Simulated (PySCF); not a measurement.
**Single-point calculation of Li2 (charge +1)**

The run: single-point calculation of Li2 (lithium dimer), charge +1, multiplicity 2. Method and program: M06-2X/aug-cc-pVTZ, UKS (PySCF 2.14.0).

The geometry is that of the parent species in another charge or spin state.

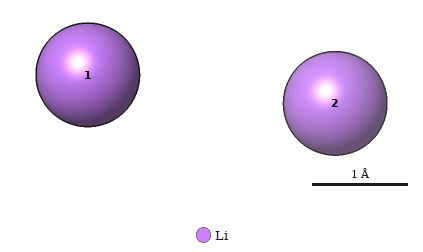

**Figure 1.** The input geometry (ball-and-stick view, seen at an oblique angle; atoms are numbered from 1 in the order of the input). Sticks are drawn by distance; a stretched bond gets none, so the picture shows separate pieces.

**Input file (input.py)**
```python
from pyscf import gto, dft

mol = gto.M(
    atom='Li 0.000000 0.000000 0.000000; Li 0.000000 0.000000 2.672900',
    basis='aug-cc-pvtz',
    max_memory=1860,
    spin=1,
    charge=1,
    verbose=3,
)

mf = dft.UKS(mol)
mf.xc = 'm06-2x'
mf.grids.level = 5
mf.conv_tol = 1e-10
mf.kernel()
if not mf.converged:
    mf = mf.newton().run(mf.mo_coeff, mf.mo_occ)

etot = mf.e_tot
print('E = %.10f Eh' % etot)
```

Command:
```bash
OMP_NUM_THREADS=1 python input.py
```

**Output**
```
WARN: HOMO -0.164267729290254 >= LUMO -0.164267729290254

converged SCF energy = -14.8003172443613  <S^2> = 0.75006773  2S+1 = 2.0000677
E = -14.8003172444 Eh
```

**Summary**

```json
{"quantity": "outcome", "value": "converged"}
{"quantity": "total energy", "value": "−14.800317 hartree"}
{"quantity": "basis functions", "value": "92"}
{"quantity": "⟨S²⟩", "value": "0.750"}
{"quantity": "hardware", "value": "1 thread of Arm Neoverse V1, 24 GiB of memory available, shared host"}
{"quantity": "wall time", "value": "22 s"}
{"quantity": "peak memory", "value": "0.48 GiB"}
```

**Remarks**

Further notes kept with the run: dipole of an ion depends on the origin.
